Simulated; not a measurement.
## Molecular dynamics, with input and output: Si5H13Cl (part 2 of 2)

The same run, continued: Si5H13Cl; RKS PBE0-D4/def2-SVP.

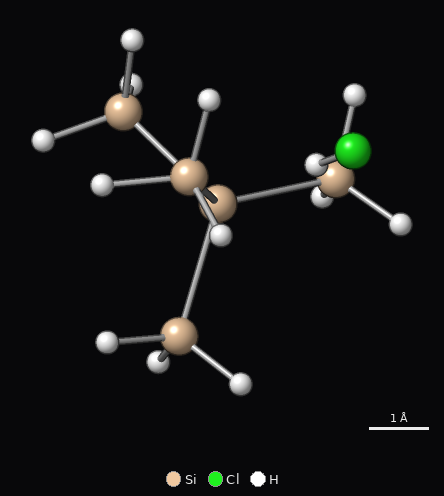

**Figure 1.** The geometry at step 40 of the log (ball-and-stick view, seen at a tilt).

Trajectory as extended XYZ (Å, eV, eV/Å), 11 of the 81 frames kept, from step=0 to step=80
```
19
Properties=species:S:1:pos:R:3:forces:R:3 step=0 time_fs=0.0 energy=-52084.13869 temperature=94.7
Si   -0.5301    1.6017    1.4520    0.0100   0.0149   0.0143
Cl   -2.5078    0.0063    2.0473    0.0449  -0.0895  -0.0960
H    -1.0504    0.0681    0.9711   -0.1775  -0.0852   0.1017
Si    0.1074   -0.2636   -0.2365    0.0037   0.0075  -0.0113
Si   -0.2354    1.0073   -2.1681    0.0321  -0.0615   0.0481
Si    2.3306   -0.3910    0.4811   -0.0482  -0.0247  -0.0478
Si   -0.9900   -2.3376   -0.3236    0.0200   0.0656   0.0403
H     0.7270    2.1376    0.8108    0.1146   0.0716  -0.0528
H    -1.5914    2.5255    1.0158   -0.1109   0.1283  -0.0737
H    -0.1717    1.4375    2.8712    0.0679  -0.0129   0.1609
H     0.2864    2.3832   -1.9754    0.0585   0.1469   0.0267
H    -1.6848    1.0464   -2.4848   -0.1576   0.0035  -0.0178
H     0.4986    0.3484   -3.2802    0.0704  -0.0698  -0.1188
H     3.0973    0.7591   -0.0607    0.0747   0.1200  -0.0502
H     2.3643   -0.3655    1.9666   -0.0064  -0.0004   0.1376
H     2.9240   -1.6632   -0.0090    0.0577  -0.1168  -0.0423
H    -2.4059   -2.1378   -0.7119   -0.1317   0.0322  -0.0375
H    -0.8734   -3.0099    0.9934    0.0132  -0.0516   0.1172
H    -0.2947   -3.1523   -1.3591    0.0646  -0.0783  -0.0985
19
Properties=species:S:1:pos:R:3:forces:R:3 step=8 time_fs=6.0 energy=-52084.06063 temperature=68.8
Si   -0.5293    1.5960    1.4540    0.4069   0.2843  -0.3021
Cl   -2.5132   -0.0057    2.0466    0.0532  -0.0570  -0.1182
H    -1.0689    0.0324    1.0120   -0.1908   0.0241   0.0974
Si    0.1041   -0.2531   -0.2391   -0.1399   0.0697  -0.0093
Si   -0.2245    1.0230   -2.1746    0.1613   0.0025  -0.4271
Si    2.3268   -0.4003    0.5002    0.3026   0.6629  -0.5300
Si   -0.9812   -2.3374   -0.3275    0.0244  -0.0761  -0.4222
H     0.7732    2.1038    0.7951   -0.2817  -0.0453   0.2713
H    -1.5399    2.5778    0.9481    0.0688  -0.2360   0.1637
H    -0.1841    1.4333    2.8951   -0.0326   0.0636  -0.1742
H     0.3157    2.4184   -1.9961   -0.0341  -0.2573  -0.0317
H    -1.6710    1.0931   -2.5469    0.0049  -0.0092   0.1259
H     0.4876    0.3102   -3.3134   -0.1061   0.2371   0.3442
H     3.1335    0.7863   -0.0700   -0.4537  -0.5705   0.4195
H     2.2303   -0.3571    1.9888    0.2007  -0.0363   0.0169
H     2.9692   -1.6480   -0.0097   -0.0453  -0.0766   0.1347
H    -2.4158   -2.2671   -0.7370    0.0534   0.1576   0.1012
H    -0.8324   -2.9631    1.0139    0.0541  -0.1493  -0.0305
H    -0.2667   -3.0907   -1.4325   -0.0464   0.0118   0.3704
19
Properties=species:S:1:pos:R:3:forces:R:3 step=16 time_fs=12.0 energy=-52084.09495 temperature=81.0
Si   -0.5218    1.5927    1.4506    0.8408  -0.0697  -0.7598
Cl   -2.5205   -0.0169    2.0411    0.0066  -0.2849  -0.1858
H    -1.1744   -0.0138    1.0952   -0.5151   0.0113   0.2575
Si    0.0991   -0.2381   -0.2427   -0.3303   0.2005   0.2476
Si   -0.2147    1.0387   -2.1875   -0.3631   0.0711   0.3871
Si    2.3275   -0.4053    0.5134   -0.8108  -0.5323   0.2604
Si   -0.9766   -2.3400   -0.3295   -0.1050   0.0989  -0.0468
H     0.7688    2.0895    0.8556    0.2429   0.2733   0.0011
H    -1.4931    2.5731    0.9338   -0.3314  -0.0076   0.0659
H    -0.1878    1.4490    2.8731   -0.0898  -0.0639   0.2874
H     0.3266    2.4066   -1.9928    0.1537   0.1274   0.0054
H    -1.6526    1.1537   -2.5658   -0.0862  -0.0522   0.1076
H     0.4705    0.3376   -3.2741    0.3672  -0.2159  -0.4584
H     3.0903    0.7225    0.0265    0.4727   0.7673  -0.2200
H     2.1562   -0.3643    2.0031    0.2467  -0.0629  -0.0738
H     2.9939   -1.6496    0.0475   -0.0099  -0.1786   0.0640
H    -2.4293   -2.3386   -0.7181    0.2145   0.1958   0.1566
H    -0.7779   -2.9592    1.0222   -0.0032  -0.0880  -0.2148
H    -0.2544   -3.0562   -1.4259    0.0998  -0.1897   0.1190
19
Properties=species:S:1:pos:R:3:forces:R:3 step=24 time_fs=18.0 energy=-52084.43967 temperature=226.9
Si   -0.5003    1.5878    1.4346    2.3603   0.6513  -1.4510
Cl   -2.5290   -0.0288    2.0345   -2.0699  -0.6461   1.0976
H    -1.4734   -0.0631    1.2649    0.4829  -0.4960  -0.6201
Si    0.0860   -0.2234   -0.2466   -0.2806   0.6280   0.5801
Si   -0.2123    1.0536   -2.2022    0.6735  -0.2708  -0.2243
Si    2.3186   -0.4198    0.5278   -0.1124   0.4750  -0.4967
Si   -0.9788   -2.3426   -0.3289    0.5035   0.3642  -0.0717
H     0.8240    2.1687    0.9111   -0.2937   0.2270   0.2444
H    -1.5179    2.5617    0.9495   -0.1581  -0.1728   0.1880
H    -0.2166    1.4444    2.8865   -0.2536  -0.1299  -0.0027
H     0.3756    2.4218   -1.9894   -0.0321  -0.1777  -0.0432
H    -1.6455    1.2098   -2.5651   -0.1339  -0.0780  -0.0085
H     0.5432    0.3351   -3.3234   -0.3424   0.3506   0.3265
H     3.1239    0.7927    0.0730   -0.2313  -0.4831   0.1496
H     2.1520   -0.3835    1.9995    0.1327  -0.0267   0.2821
H     2.9896   -1.6919    0.1249    0.0097   0.0180  -0.0311
H    -2.4188   -2.3318   -0.6735   -0.1937   0.0942   0.0181
H    -0.7241   -2.9925    0.9795   -0.0828  -0.1556   0.1682
H    -0.2259   -3.0706   -1.3860    0.0219  -0.1717  -0.1053
19
Properties=species:S:1:pos:R:3:forces:R:3 step=32 time_fs=24.0 energy=-52084.74594 temperature=361.6
Si   -0.4518    1.5904    1.4030    1.1046   0.6163  -0.4207
Cl   -2.5630   -0.0424    2.0409   -0.4626  -0.8728  -0.2062
H    -1.5252   -0.2638    1.1744   -0.8913   0.0919   0.6950
Si    0.0651   -0.2068   -0.2436    0.2073   0.6074   0.4299
Si   -0.2054    1.0610   -2.2189   -0.2749  -0.0550   0.2895
Si    2.3050   -0.4339    0.5411   -0.4088  -0.1443   0.3324
Si   -0.9727   -2.3419   -0.3273    0.4796  -0.2516  -0.0353
H     0.8082    2.3436    1.0213   -0.0630   0.0196   0.0170
H    -1.5755    2.5079    1.0203    0.0834  -0.2555  -0.0256
H    -0.3336    1.3980    2.8937    0.0305  -0.1613  -0.4359
H     0.3917    2.4030   -2.0053    0.0816   0.1675   0.0918
H    -1.6675    1.2545   -2.5577    0.3202  -0.1720   0.0549
H     0.5386    0.4103   -3.3176    0.0184  -0.1619  -0.3212
H     3.1119    0.7487    0.1459    0.1139   0.0413  -0.1522
H     2.1821   -0.4097    2.0472    0.0155  -0.0119  -0.2289
H     2.9761   -1.7245    0.1861   -0.0255   0.0950  -0.1446
H    -2.4463   -2.2801   -0.6239    0.2671  -0.0332   0.0293
H    -0.6792   -3.0610    0.9649   -0.2259   0.1853  -0.1167
H    -0.1947   -3.1252   -1.3761   -0.3700   0.2952   0.1474
19
Properties=species:S:1:pos:R:3:forces:R:3 step=40 time_fs=30.0 energy=-52084.91668 temperature=412.5
Si   -0.3889    1.6022    1.3653    0.4483   0.4297  -0.3274
Cl   -2.6097   -0.0618    2.0502   -0.2666  -1.0932  -0.4786
H    -1.6641   -0.4655    1.1655   -0.9870   0.3828   0.9117
Si    0.0467   -0.1852   -0.2327    0.6305   0.5667   0.2166
Si   -0.2019    1.0709   -2.2372    0.7967  -0.2697   0.4486
Si    2.2853   -0.4532    0.5571   -0.1734   0.0271   0.0273
Si   -0.9601   -2.3432   -0.3255    0.0056   0.5122   0.3176
H     0.7701    2.5412    1.1467    0.0804  -0.1811  -0.1337
H    -1.6069    2.3815    1.0616   -0.1539   0.1389  -0.3010
H    -0.4396    1.2862    2.8054    0.3762  -0.2003   0.1607
H     0.4229    2.4045   -1.9923   -0.0463   0.0565   0.0537
H    -1.6268    1.2348   -2.5285   -0.5409   0.0270  -0.1579
H     0.5302    0.4519   -3.3775   -0.0827  -0.1066  -0.1102
H     3.1234    0.7199    0.1707    0.0255  -0.0268  -0.1781
H     2.2430   -0.4304    2.0519   -0.1609  -0.0025   0.0527
H     2.9509   -1.7403    0.2076    0.0214  -0.0366  -0.2260
H    -2.4157   -2.2319   -0.5806   -0.1700  -0.0391  -0.1047
H    -0.7192   -3.0880    0.9244   -0.0211  -0.0466   0.4197
H    -0.2681   -3.1136   -1.3598    0.2181  -0.1385  -0.5910
19
Properties=species:S:1:pos:R:3:forces:R:3 step=48 time_fs=36.0 energy=-52085.02143 temperature=451.5
Si   -0.3254    1.6167    1.3230   -0.6094   0.3313   0.4793
Cl   -2.6651   -0.0869    2.0575   -0.7579  -0.7019   0.0922
H    -1.8839   -0.6708    1.1926   -0.2793   0.1917   0.2789
Si    0.0340   -0.1592   -0.2197    0.8473   0.1546  -0.0865
Si   -0.1966    1.0787   -2.2462   -0.1061  -0.2900   0.0453
Si    2.2613   -0.4735    0.5728    0.3982   0.2360  -0.4807
Si   -0.9502   -2.3428   -0.3203    0.2358   0.0784  -0.2754
H     0.7610    2.6624    1.2255    0.0222  -0.3376  -0.2248
H    -1.6422    2.2763    1.0000    0.3717   0.0977  -0.0590
H    -0.4150    1.1416    2.7540    0.4007   0.1710  -0.3655
H     0.4293    2.4143   -1.9323   -0.1770  -0.1538  -0.1382
H    -1.6928    1.2176   -2.5317    0.5862   0.0236   0.1145
H     0.4803    0.4728   -3.4573   -0.1573   0.1154   0.2967
H     3.1360    0.6911    0.1149   -0.2963  -0.3852   0.1068
H     2.2807   -0.4610    2.0691   -0.1806   0.0289   0.0131
H     2.9197   -1.7599    0.1664   -0.0762   0.0668  -0.0929
H    -2.4070   -2.1882   -0.5771   -0.1464  -0.0662  -0.0618
H    -0.7801   -3.1110    0.9550    0.0742   0.0865  -0.0734
H    -0.3133   -3.1006   -1.4815   -0.1497   0.3529   0.4314
19
Properties=species:S:1:pos:R:3:forces:R:3 step=56 time_fs=42.0 energy=-52084.98055 temperature=404.7
Si   -0.2719    1.6360    1.2879   -0.7402  -0.2195   0.3196
Cl   -2.7288   -0.1195    2.0705    0.0421  -0.9644  -0.5537
H    -2.0413   -0.8431    1.1822   -0.7366   0.7532   0.8499
Si    0.0295   -0.1321   -0.2069    0.8515  -0.3662  -0.4105
Si   -0.1921    1.0804   -2.2525    0.1158  -0.4899   0.7082
Si    2.2411   -0.4911    0.5809   -0.2138  -0.5651  -0.2976
Si   -0.9476   -2.3401   -0.3133   -0.5310   0.8513   0.2444
H     0.7509    2.7039    1.2324    0.4285   0.0201  -0.3312
H    -1.5781    2.2214    0.9052   -0.1218   0.3441   0.1722
H    -0.2316    1.0463    2.6510    0.0039   0.1797   0.1508
H     0.4025    2.3909   -1.8908    0.0996   0.2355  -0.1416
H    -1.6369    1.2392   -2.5173   -0.3383   0.0985   0.0087
H     0.4063    0.5003   -3.4680    0.2860  -0.1321  -0.2387
H     3.0923    0.5831    0.0833    0.4287   0.6231  -0.1880
H     2.2895   -0.4666    2.0807   -0.1482  -0.0267  -0.0837
H     2.8639   -1.7641    0.1048   -0.0335  -0.1157   0.0443
H    -2.4180   -2.1610   -0.5859    0.0855  -0.0728   0.0726
H    -0.8364   -3.1284    0.9600    0.1837   0.0521  -0.1841
H    -0.3972   -3.0035   -1.5085    0.3381  -0.2052  -0.1415
19
Properties=species:S:1:pos:R:3:forces:R:3 step=64 time_fs=48.0 energy=-52085.01571 temperature=360.4
Si   -0.2273    1.6513    1.2598   -0.4518   0.3546   0.2972
Cl   -2.7936   -0.1531    2.0852    0.0901  -0.7236  -0.4408
H    -2.2586   -0.9924    1.2142   -0.5573   0.6677   0.6482
Si    0.0336   -0.1089   -0.1953    0.6204  -0.7674  -0.6860
Si   -0.1860    1.0766   -2.2503    0.1022  -0.2050   0.2075
Si    2.2198   -0.5074    0.5843    0.7690   0.3877  -1.1850
Si   -0.9524   -2.3223   -0.3059    0.0105   1.0149  -0.5223
H     0.8448    2.7138    1.1471   -0.0439  -0.3905  -0.2355
H    -1.5253    2.2795    0.8654    0.0080   0.1900   0.4297
H    -0.0755    1.0178    2.5996   -0.2427   0.3073   0.2033
H     0.4099    2.4132   -1.9005    0.0292  -0.1117  -0.2121
H    -1.6468    1.2956   -2.5039    0.0200  -0.0432   0.0592
H     0.4021    0.4936   -3.5087    0.0317   0.0817   0.2577
H     3.1288    0.6102    0.0193   -0.4188  -0.5031   0.4398
H     2.2548   -0.4860    2.0728   -0.0472  -0.0099   0.0879
H     2.8045   -1.7940    0.0731   -0.0444   0.0057   0.1566
H    -2.4104   -2.1375   -0.5586   -0.2008  -0.0493   0.0143
H    -0.8370   -3.1548    0.9047    0.2351  -0.1776   0.2806
H    -0.3850   -2.9574   -1.5389    0.0906  -0.0281   0.1996
19
Properties=species:S:1:pos:R:3:forces:R:3 step=72 time_fs=54.0 energy=-52085.19439 temperature=415.8
Si   -0.1920    1.6632    1.2337   -0.9073   0.5251   0.3854
Cl   -2.8580   -0.1850    2.1000   -0.0103  -0.3046  -0.1311
H    -2.4673   -1.0804    1.2396   -0.3029   0.2972   0.2634
Si    0.0460   -0.0952   -0.1919    0.1409  -0.9877  -0.7993
Si   -0.1814    1.0674   -2.2455   -0.4234   0.2467   0.3109
Si    2.2057   -0.5208    0.5706    0.2386  -0.5272  -0.2610
Si   -0.9550   -2.2947   -0.3055    0.0446   0.3206  -0.0441
H     0.9265    2.6224    0.9894    0.1460  -0.0915  -0.1364
H    -1.4791    2.4024    0.9351    0.2828  -0.0999   0.3635
H    -0.0121    1.0946    2.5958   -0.2022   0.2405   0.2301
H     0.4144    2.4144   -1.9514    0.0858  -0.0877  -0.0911
H    -1.6648    1.3488   -2.4775    0.4632  -0.2565   0.0610
H     0.4218    0.5064   -3.4820    0.0555  -0.1352  -0.0687
H     3.0867    0.5409    0.0500    0.3332   0.2956  -0.0007
H     2.2083   -0.5142    2.0761   -0.0318   0.0261  -0.1831
H     2.7466   -1.8428    0.1015   -0.0247   0.0682   0.0718
H    -2.4536   -2.1322   -0.5021    0.3048  -0.1408   0.0323
H    -0.7459   -3.2219    0.8836    0.0081   0.4381  -0.2841
H    -0.3455   -2.9462   -1.5303   -0.2008   0.1731   0.2812
19
Properties=species:S:1:pos:R:3:forces:R:3 step=80 time_fs=60.0 energy=-52085.27226 temperature=412.5
Si   -0.1622    1.6797    1.2162   -0.3514   0.3021   0.7541
Cl   -2.9201   -0.2163    2.1194    0.1693  -1.0899  -0.9070
H    -2.7257   -1.1976    1.2231   -0.3466   1.0920   0.9609
Si    0.0649   -0.0940   -0.1975   -0.4486  -0.7716  -0.7264
Si   -0.1804    1.0607   -2.2397    0.9483  -0.0453   0.2694
Si    2.1957   -0.5358    0.5515    0.5421  -0.1754  -0.5661
Si   -0.9555   -2.2616   -0.3100    0.3087   0.7328   0.0954
H     1.0236    2.5064    0.8041   -0.0512  -0.0088   0.1136
H    -1.3912    2.5039    1.1079   -0.1304   0.1086  -0.1225
H    -0.0155    1.2312    2.6359    0.0836   0.1018  -0.0234
H     0.4371    2.4004   -2.0137    0.1284   0.0723   0.0341
H    -1.5951    1.3378   -2.4372   -0.7991  -0.0625  -0.2168
H     0.4688    0.4791   -3.4513   -0.1199  -0.1418  -0.0264
H     3.1237    0.5293    0.0712    0.1284  -0.0105   0.0466
H     2.1466   -0.5417    2.0197   -0.0220   0.0982   0.5190
H     2.6961   -1.8808    0.1577    0.1008  -0.1142  -0.1611
H    -2.4400   -2.1874   -0.4663   -0.1198  -0.0323  -0.0095
H    -0.6302   -3.1781    0.8037   -0.0159   0.0229   0.4369
H    -0.3335   -2.9072   -1.4804   -0.0044  -0.0785  -0.4711
```

The run was set up as follows.

Input
```yaml
crystal:
  periodic: [false, false, false]
  atoms:
    - {symbol: Si, position_ang: [-0.530103, 1.601716, 1.451969]}
    - {symbol: Cl, position_ang: [-2.507788, 0.006265, 2.047317]}
    - {symbol: H, position_ang: [-1.050400, 0.068068, 0.971066]}
    - {symbol: Si, position_ang: [0.107443, -0.263622, -0.236492]}
    - {symbol: Si, position_ang: [-0.235405, 1.007264, -2.168137]}
    - {symbol: Si, position_ang: [2.330623, -0.390996, 0.481111]}
    - {symbol: Si, position_ang: [-0.989968, -2.337636, -0.323618]}
    - {symbol: H, position_ang: [0.727021, 2.137555, 0.810759]}
    - {symbol: H, position_ang: [-1.591425, 2.525467, 1.015843]}
    - {symbol: H, position_ang: [-0.171718, 1.437514, 2.871162]}
    - {symbol: H, position_ang: [0.286421, 2.383211, -1.975397]}
    - {symbol: H, position_ang: [-1.684847, 1.046386, -2.484792]}
    - {symbol: H, position_ang: [0.498572, 0.348450, -3.280203]}
    - {symbol: H, position_ang: [3.097295, 0.759053, -0.060659]}
    - {symbol: H, position_ang: [2.364314, -0.365480, 1.966607]}
    - {symbol: H, position_ang: [2.923969, -1.663186, -0.008966]}
    - {symbol: H, position_ang: [-2.405926, -2.137818, -0.711895]}
    - {symbol: H, position_ang: [-0.873411, -3.009927, 0.993432]}
    - {symbol: H, position_ang: [-0.294667, -3.152285, -1.359109]}
basis:
  gaussian: {orbitals: def2-SVP}
hamiltonian: {xc: pbe0, dispersion: d4}
md: {n_steps: 80, timestep: 0.75, temperature: 100, ensemble: nvt_langevin, seed: 714, friction: 0.01, initial_velocities: maxwell_boltzmann}
```

Launch command:
```bash
dft run in.yaml --threads 4 --pin off --events-out ev --progress --plain --max-ram 66560MiB --backend cuda --devices 0, --max-vram 37GiB
```

Key numbers

| quantity | value |
| --- | --- |
| outcome | finished |
| mean temperature over the second half | 368 K |
| trajectory | 80 steps, 60 fs |
| ensemble | nvt_langevin |
| temperature in the input | 100 K |
| time step | 0.75 fs |
| potential energy (last step) | −52085.2723 eV |
| mean-field energy (last step) | −52084.7034 eV |
| dispersion energy (last step) | −0.5689 eV |
| SCF solution under orbital rotations (last step) | stable |
| largest force (length of the vector) (last step) | 1.495 eV/Å |
| dipole moment (last step) | 1.49 D |
| hardware | 4 CPU threads and a GPU, shared host |
| wall time | 91 s (CPU time 2.6 min) |
| peak memory | 1.2 GiB |

Notes

So short a trajectory is not equilibrated. The logged temperature at the start can lie below the typed one, since it is counted over all degrees of freedom. The mean temperature stays far from the 100 K of the thermostat over the second half: the run isn't equilibrated.

Hardware used: one NVIDIA H100 GPU, with 4 threads of AMD EPYC 7R13. The machine and GPU were shared, and the program was a development build.
